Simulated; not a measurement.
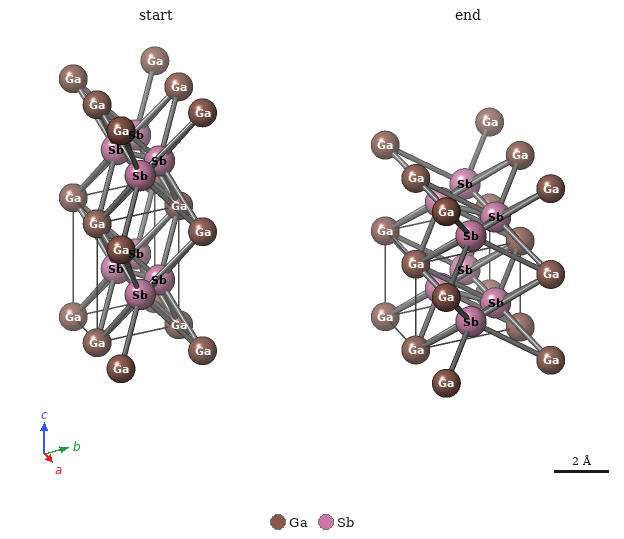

The structure of crystalline GaSb₂ (a generated structure, set up in P6/mmm) (coarse preliminary run) before (left) and after (right) a relaxation, at one scale.

A ball-and-stick model of the cell of the calculation, repeated 2 × 1 × 2 with one cell outlined, seen slightly off an axis.

Computed with an electronic-structure code, DFT PBE, scalar-relativistic, plane waves, PAW. Settings: plane-wave cutoff 420 eV; k-point mesh 6 × 6 × 4; occupations gaussian; smearing width 0.1 eV; no spin polarisation; cell and atoms relaxed; force threshold 0.04 eV/Å; at most 70 steps.

Q: Summarise the run.

A: Over 12 accepted moves (15 points after the start) the energy falls by 1964 meV per atom. All forces vanish by symmetry, so only the cell relaxes. Pressure: 47.80 GPa at the start and −0.06 GPa at the end. The line search rejected the trial step at point 9 of the run, counted from 0. At 2 points the geometry stayed and the basis and grid were re-selected for the new cell (energy shift of 79.3 meV per atom at most each time). The atoms keep their places relative to the cell (all moves are under 0.005 Å). The drawn cell changes as follows: a = b 4.111 → 5.261 Å (+28.0 %), c 4.557 → 3.286 Å (−27.9 %); the volume changes by +18.1 %. Near-neighbour distances that change, for instance: Sb–Sb 2.374 → 3.037 Å, Ga–Sb 3.290 → 3.453 Å. The space group stays P6/mmm (No. 191).

The PBE cell relaxation behind this (3 atoms in its input) took 34 s on one thread of Arm Neoverse V2, with a peak memory of 0.36 GiB. Command: `dft run input.yaml --threads 1 --pin off --max-ram 2048MiB --backend cpu --events-out ev --progress --plain --runs-dir out`. The host was shared, and the program was a development build.
